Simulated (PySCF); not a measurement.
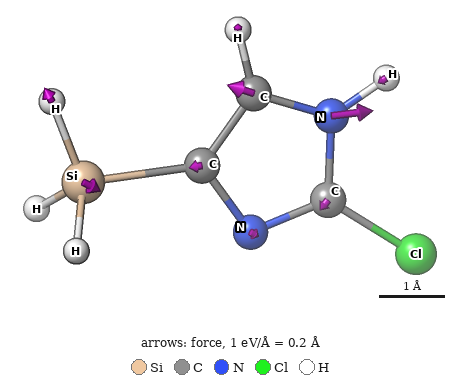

Starting geometry of C3H5ClN2Si with the computed forces as purple arrows. Style: ball-and-stick. Shown at a tilt.

The start comes from GFN2-xTB. Its atoms were then displaced at random by about 0.01 Å.

The calculation used PySCF, PBE0-D3(BJ)/def2-SVP geometry optimisation, gas phase. 

### What follows when this structure is relaxed?

It isn't relaxed: the largest force vector, on an N atom, is 3.40 eV/Å. The final displacements follow the starting forces only in part (cosine between the two patterns 0.46). The largest move after the best rigid fit is that of an H atom, 0.061 Å. By element the largest moves are H 0.061 Å, Cl 0.044 Å, N 0.043 Å, Si 0.031 Å, C 0.028 Å. Some distances before and after: H–Si 1.431 → 1.496 Å, C–N 1.319 → 1.370 Å, C–Si 1.897 → 1.867 Å, H–Si 1.474 → 1.493 Å. Among the angles between lasting bonds that change: H–Si–H 111.9° → 108.9°, C–Si–H 108.9° → 111.1°, C–C–H 129.8° → 131.9°. After 10 geometry steps the energy has fallen by 0.161 eV.

Run time: the PBE0-D3(BJ)/def2-SVP geometry optimisation behind this (12 atoms in its input) took 68 s on one thread of Arm Neoverse V2, with a peak memory of 0.55 GiB. The host was shared with other jobs.
